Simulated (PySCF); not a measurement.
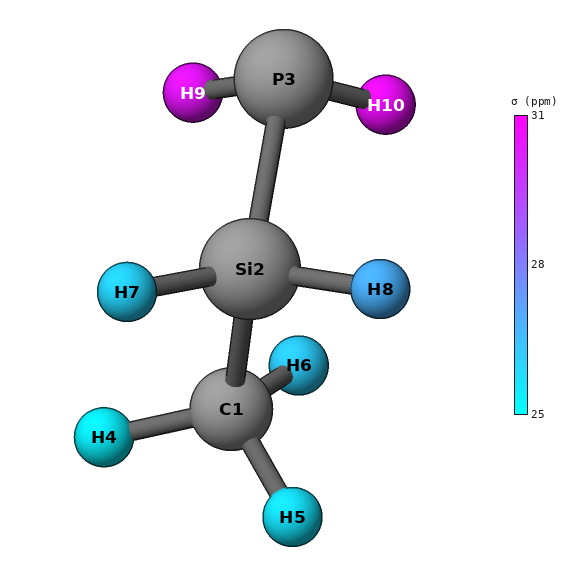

Atoms are coloured by their isotropic NMR shieldings (H only, the others grey). Geometry: a distorted geometry made from a computed GFN2-xTB structure, not a minimum. Level of theory: GIAO PBE0/pcSseg-1 NMR shielding, non-relativistic, gas phase (PySCF 2.14.0).

Q: Which H atom is the most shielded (lowest chemical shift)?

A: H10 (30.65 ppm).

Q: Which H atom is the least shielded (highest chemical shift)?

A: H4 (25.29 ppm).

Q: How wide is the range of H shifts?

A: 5.36 ppm.

Give the isotropic NMR shieldings of the H atoms atom by atom.

```tsv
atom	σ (ppm)
H4	25.29
H5	25.55
H6	26.08
H7	25.96
H8	26.79
H9	30.47
H10	30.65
```

Time and hardware: the PBE0/pcSseg-1 NMR shielding run behind this (10 atoms in its input) took 6 s on one thread (processor not recorded).
